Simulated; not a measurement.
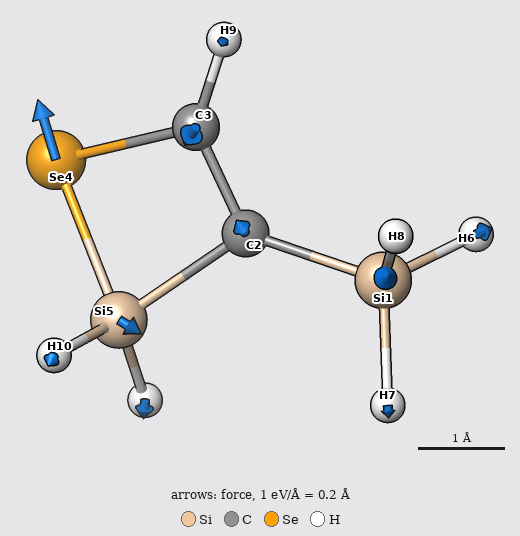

Starting geometry of C2H6SeSi2 (coarse preliminary run) with the computed forces as blue arrows. A ball-and-stick model, seen at a tilt.

The start comes from a force field.

Level of theory: RKS PBE-D4/def2-SVP. Set-up: force threshold 0.03 eV/Å; at most 200 steps.

### Is this structure relaxed? If not, where do the atoms go?

It isn't relaxed: the largest force vector, on the Se atom, is 3.76 eV/Å. The final displacements follow the starting forces only in part (cosine between the two patterns 0.42). The largest move after the best rigid fit is that of the Se atom, 0.44 Å. By element the largest moves are Se 0.44 Å, H 0.41 Å, C 0.20 Å, Si 0.17 Å. Some distances before and after: Se–Si 2.145 → 2.341 Å, C–Se 2.072 → 1.938 Å, C–Si 1.798 → 1.870 Å, H–Si 1.439 → 1.507 Å. Bond angles that change, for instance: C–C–Se 99.9° → 113.6°, H–Si–H 120.9° → 109.7°, Si–C–Si 129.2° → 136.0°. Over 4 accepted moves (5 points after the start) the energy falls by 1.035 eV. Largest force component: 3.3 eV/Å at the start, 0.026 eV/Å at the end. The line search rejected the trial step at point 4 of the run, counted from 0.

Run time: the run behind this (11 atoms in its input) took 19 s of wall time on 4 threads of Arm Neoverse N1. Command: `dft run in.yaml --threads 4 --pin off --events-out ev --progress --plain --max-ram 10444MiB`. The host was shared, and the program was a development build.
